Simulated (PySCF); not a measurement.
**NMR shielding calculation of C4H7FN (charge +1)**

The run: NMR shielding calculation of C4H7FN, charge +1. Method and program: GIAO PBE0/pcSseg-1 NMR shielding, non-relativistic, gas phase (PySCF 2.14.0).

The geometry comes from this level: GFN2-xTB, MD frame at 250 fs, 200 K. It belongs to a series of runs on one base structure; here: MD frame at 250 fs, 200 K. Figures and captions count atoms from 1; the log counts them from 0 in places.

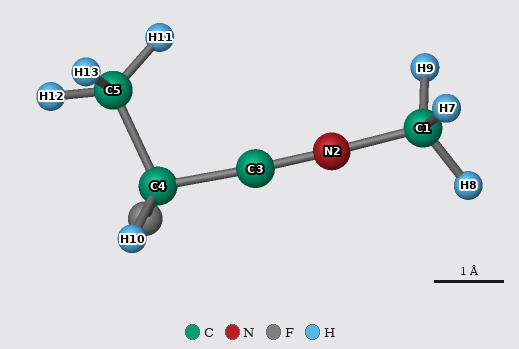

Figure 1. The structure (ball-and-stick view, seen on its broad side; atoms are numbered from 1 in the order of the input). Bond lengths as drawn: C–C 1.45 to 1.54 Å, C–F 1.37 Å, C–H 1.09 to 1.12 Å and C–N 1.13 to 1.37 Å.

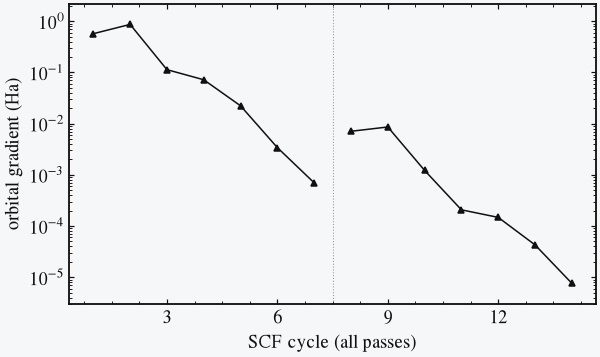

Figure 2. Convergence of the self-consistent field: orbital gradient against the SCF cycle. The dotted line marks the change from a coarse to the final integration grid. The first 7 cycles use a coarse grid, the final grid takes over at cycle 8, and the field converges after 14 cycles in all.

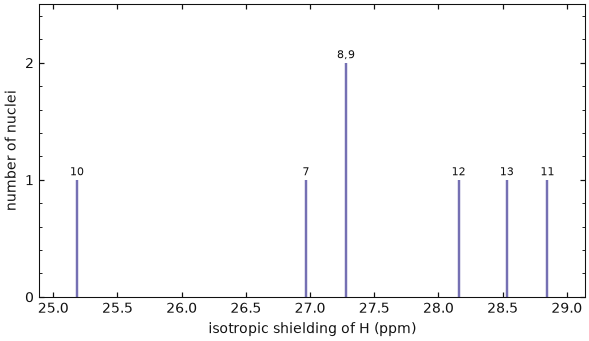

Figure 3. Isotropic shieldings of the hydrogen nuclei in this fixed geometry, labelled by atom number; shielding grows to the right, so chemical shift grows to the left. The least shielded is H10 (25.2 ppm), the most shielded H11 (28.8 ppm).

These pictures come from the run below.

Input:
```
{"job": {"kind": "nmr", "xc": "PBE0", "basis": "pcSseg-1", "pop": false}, "charge": 1, "multiplicity": 1}
C      2.255400     0.396800     0.333800
N      0.996400    -0.129100     0.244200
C     -0.059900    -0.536100     0.173900
C     -1.413900    -0.973300    -0.091300
C     -2.265400     0.299000     0.027200
F     -1.493600    -1.337800    -1.407500
H      2.523700     0.628100     1.387900
H      3.035700    -0.300100     0.021700
H      2.168800     1.330800    -0.231100
H     -1.690900    -1.854200     0.544700
H     -1.702500     1.191200    -0.270100
H     -3.130500     0.140500    -0.648200
H     -2.721400     0.401900     1.032800
```

The first line tells a small driver script what to run in PySCF; the rest is the geometry in Å.

Launched with:
```bash
OMP_NUM_THREADS=1 python <driver script> task.json out
```

What the program printed:
```
coarse grid: 10832 points
cycle   1  E = -310.4210231498  dE =  1.132e+00  |g| = 5.703e-01  |ddm| = 3.024e+00
cycle   2  E = -310.3554563037  dE =  6.557e-02  |g| = 8.663e-01  |ddm| = 1.029e+00
cycle   3  E = -310.4857117653  dE = -1.303e-01  |g| = 1.132e-01  |ddm| = 5.887e-01
cycle   4  E = -310.4871519678  dE = -1.440e-03  |g| = 7.185e-02  |ddm| = 9.185e-02
cycle   5  E = -310.4881165692  dE = -9.646e-04  |g| = 2.227e-02  |ddm| = 4.334e-02
cycle   6  E = -310.4882135307  dE = -9.696e-05  |g| = 3.400e-03  |ddm| = 1.614e-02
cycle   7  E = -310.4882159240  dE = -2.393e-06  |g| = 6.978e-04  |ddm| = 2.411e-03
final grid: 105032 points
cycle   8  E = -310.5288594361  dE = -2.928e-05  |g| = 7.084e-03  |ddm| = 2.425e-02
cycle   9  E = -310.5288560401  dE =  3.396e-06  |g| = 8.593e-03  |ddm| = 1.015e-02
cycle  10  E = -310.5288711261  dE = -1.509e-05  |g| = 1.218e-03  |ddm| = 5.477e-03
cycle  11  E = -310.5288713609  dE = -2.348e-07  |g| = 2.070e-04  |ddm| = 8.873e-04
cycle  12  E = -310.5288713644  dE = -3.543e-09  |g| = 1.474e-04  |ddm| = 1.743e-04
cycle  13  E = -310.5288713685  dE = -4.121e-09  |g| = 4.276e-05  |ddm| = 8.738e-05
cycle  14  E = -310.5288713689  dE = -3.841e-10  |g| = 7.597e-06  |ddm| = 2.996e-05
converged SCF energy = -310.5288713689

GIAO shielding tensors (ppm)
atom      isotropic    diamagn.    paramagn.     s11        s22        s33       span
  0 C      163.422     250.626     -87.204    140.978    150.863    198.426     57.448
  1 N       86.419     335.553    -249.134    -27.305      7.099    279.464    306.770
  2 C       72.415     272.446    -200.031    -37.276    -16.200    270.721    307.997
  3 C      108.584     242.861    -134.277     75.564     95.492    154.697     79.133
  4 C      157.426     247.734     -90.308    126.495    160.017    185.766     59.271
  5 F      367.097     470.707    -103.610    308.165    373.607    419.520    111.356
  6 H       26.968      26.468       0.501     22.554     24.880     33.471     10.917
  7 H       27.273      26.211       1.062     22.686     25.175     33.958     11.273
  8 H       27.287      28.120      -0.833     21.977     26.117     33.768     11.791
  9 H       25.185      25.875      -0.690     22.228     23.593     29.732      7.504
 10 H       28.850      29.649      -0.800     24.985     28.498     33.065      8.080
 11 H       28.157      25.888       2.270     23.890     26.175     34.408     10.518
 12 H       28.533      26.743       1.790     24.951     25.675     34.972     10.021
```

Summary:

- outcome: converged
- total energy: −310.528871 hartree
- HOMO: −14.94 eV
- LUMO: −6.77 eV
- isotropic shielding, C: 72.4 to 163.4 ppm
- isotropic shielding, N: 86.4 ppm
- isotropic shielding, F: 367.1 ppm
- isotropic shielding, H: 25.2 to 28.8 ppm
- hardware: 1 CPU thread, shared host
- wall time: 32 s
- peak memory: 0.64 GiB

Hardware used: one thread of Intel Xeon at 2.5 GHz. The machine was shared with other jobs.
